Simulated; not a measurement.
# Match the bands to the compounds

MoTeS and WTeS in single layers of one structure, both calculated with the PBE functional. They differ in one element alone, Mo and W, which stand in one column of the periodic table. Each panel has its zero at its own valence-band top.

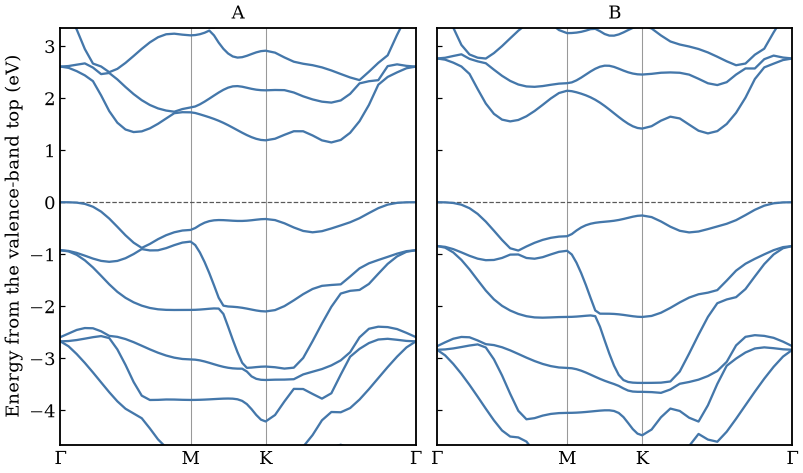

**Which panel shows which compound? The gap rises down the column in these runs.**

A is MoTeS and B is WTeS.

```
compound  a (Å)  gap on the path (eV)      kind  valence top                               conduction bottom
   MoTeS   3.33                  1.15  indirect            Γ  between K and Γ (about 44 % of the way from K)
    WTeS   3.33                  1.32  indirect            Γ  between K and Γ (about 44 % of the way from K)
```

Both gaps are indirect on this path. Spin–orbit coupling is left out, which matters most for the heaviest of them.

Measured cost of the runs behind these results (SCF, bands and DOS, PBE-D3(BJ), 3 atoms, k-mesh 18×18×1, cutoff 420 eV), on shared hosts:

| formula | hardware | wall time |
| --- | --- | --- |
| TeMoS | 2 threads of Arm Neoverse V2 | 14 s |
| TeWS | 2 threads of Intel Xeon Platinum 8488C (Sapphire Rapids) | 10 s |
